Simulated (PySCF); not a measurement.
Run report: C2H3ClSi, excited-state calculation

The run: excited-state calculation of C2H3ClSi. Method and program: CIS/6-31G*, RHF (PySCF 2.14.0).

The geometry comes from this level: PBE0-D4/def2-TZVP.

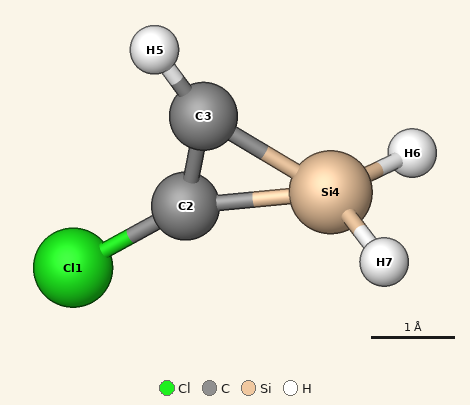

Fig. 1: The input geometry (ball-and-stick view, seen at a tilt; atoms are numbered from 1 in the order of the input). Bond lengths as drawn: C–C 1.33 Å, C–Cl 1.70 Å, C–H 1.08 Å, C–Si 1.80 to 1.82 Å and H–Si 1.48 Å.

## Input (calc.py)
```python
# ClC1=C[SiH2]1
from pyscf import gto, tdscf

molecule = gto.M(
    atom=[
    ('Cl', (-1.169200, -2.293300, 0.411500)),
    ('C', (-0.358000, -0.819900, 0.163200)),
    ('C', (0.836800, -0.330000, 0.466700)),
    ('Si', (-0.185900, 0.871600, -0.438900)),
    ('H', (1.727500, -0.673800, 0.975600)),
    ('H', (-0.837800, 2.011300, 0.248800)),
    ('H', (0.047800, 1.166200, -1.872600)),
],
    basis='6-31g*',
    max_memory=1860,
    spin=0,
    verbose=3,
)

calc0 = molecule.RHF()
calc0.conv_tol = 1e-10
calc0.kernel()
if not calc0.converged:
    calc0 = calc0.newton().run(calc0.mo_coeff, calc0.mo_occ)

etot = calc0.e_tot
print('E = %.10f Eh' % etot)

td = calc0.TDA()
td.nstates = 5
td.kernel()
td.analyze()
roots = td.e * 27.211386
osc = td.oscillator_strength()
print('state   eV      nm      f')
for i, (w, f) in enumerate(zip(roots, osc), 1):
    print('%3d %9.4f %8.1f %9.5f' % (i, w, 1239.842 / w, f))
```

Machine: 1 thread of Arm Neoverse V2, 24 GiB of memory available, shared host.

Command:
```bash
OMP_NUM_THREADS=1 python calc.py
```

## Log
```
converged SCF energy = -825.793751627766
E = -825.7937516278 Eh
Excitation energies (eV)
[6.80182073 7.15238508 7.4569612  7.71100821 8.0081987 ]

** Singlet excitation energies and oscillator strengths **
state   eV      nm      f
  1    6.8018    182.3   0.00856
  2    7.1524    173.3   0.00478
  3    7.4570    166.3   0.08091
  4    7.7110    160.8   0.00013
  5    8.0082    154.8   0.48142
```

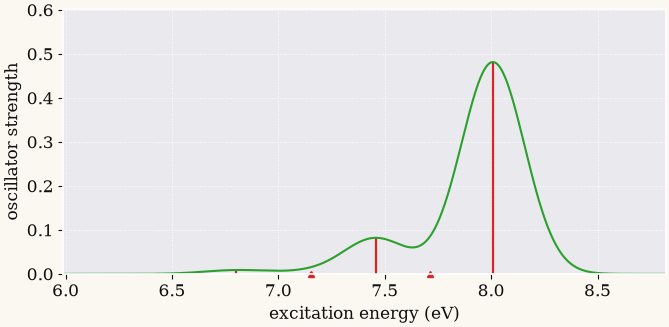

Fig. 2: Computed excitations as sticks (degenerate states added up, dark ones marked on the axis), with a Gaussian envelope of 0.35 eV full width at half maximum, scaled to the tallest. Of the 5 states the lowest lies at 6.80 eV (f = 0.009); the strongest line is at 8.01 eV, or 155 nm (f = 0.481).

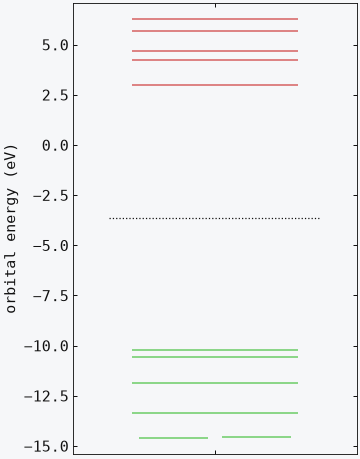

Fig. 3: Orbital energies near the frontier (SCF reference); the dotted line parts filled from empty levels, and levels within 0.02 eV of each other stand side by side. Highest filled −10.24 eV, lowest empty 3.00 eV, 13.24 eV apart.

## Summary

```tsv
quantity	value
outcome	converged
total energy	−825.793752 hartree
basis functions	70
HOMO of the SCF reference	−10.24 eV
LUMO of the SCF reference	3.00 eV
lowest excitation	6.80 eV
wall time	4.8 s
peak memory	0.15 GiB
```
